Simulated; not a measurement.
```cif
data_structure
_symmetry_space_group_name_H-M 'P 1'
_symmetry_Int_Tables_number 1
_cell_length_a 4.1453
_cell_length_b 4.1453
_cell_length_c 4.1455
_cell_angle_alpha 90.000
_cell_angle_beta 90.000
_cell_angle_gamma 90.000
_cell_volume 71.23
loop_
_atom_site_label
_atom_site_type_symbol
_atom_site_fract_x
_atom_site_fract_y
_atom_site_fract_z
_atom_site_occupancy
Al1 Al 0.50000 0.50000 0.50000 1
Cu1 Cu 0.50000 0.00000 0.00000 1
Cu2 Cu 0.00000 0.50000 0.00000 1
Cu3 Cu 0.00000 0.00000 0.50000 1
N1 N 0.50000 0.50000 0.00000 1
N2 N 0.50000 0.00000 0.50000 1
N3 N 0.00000 0.50000 0.50000 1
N4 N 0.00000 0.00000 0.00000 1
```

Space group Pm-3m (the run itself found P4/mmm); a generated structure, not necessarily the stable one; computed without spin polarisation.

All numbers below come from DFT PBE, scalar-relativistic, plane waves, PAW.

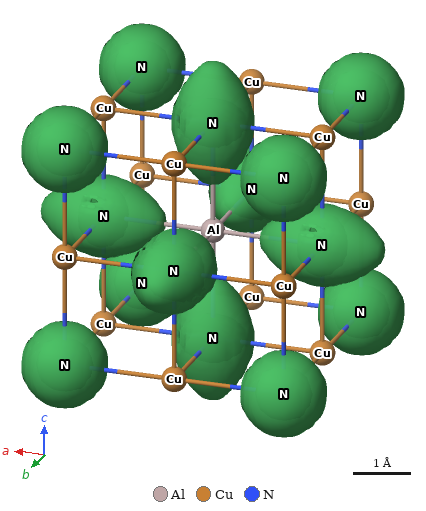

AlCu3N4. Isosurface of the ELF at 0.75 (green), seen at an oblique angle. Only the valence region is drawn (cores and ρ < 0.01 e/Å³ removed). Sticks mark near contacts.

In a PAW calculation such maps are meaningful between the atoms, not at the nuclei.

### What do the ELF domains correspond to?

The ELF exceeds this value in three regions on N in which the atom's valence shell and bonds are merged and one region wrapped around N (its valence shell), counted in one cell of 8 atoms. Any copies at cell faces, edges or corners count once.

Values along some short contacts:
Al–N (2.07 Å): the ELF peaks at about 0.90 in the valence shell of N, 0.8 Å from its nucleus, and is about 0.80 at the midpoint. Cu–N (2.07 Å): the ELF peaks at about 0.80 in the valence shell of N, 0.6 Å from its nucleus, and is about 0.25 at the midpoint.

Run time: the PBE single point behind this (8 atoms in its input) took 4.2 min (wall time) on one thread of AMD EPYC (Zen 3), with a peak memory of 0.61 GiB. The command was `dft run input.yaml --threads 1 --pin off --max-ram 2560MiB --backend cpu --events-out ev --progress --plain --runs-dir out`. The host was shared, so the time is rough. The program was a development build.
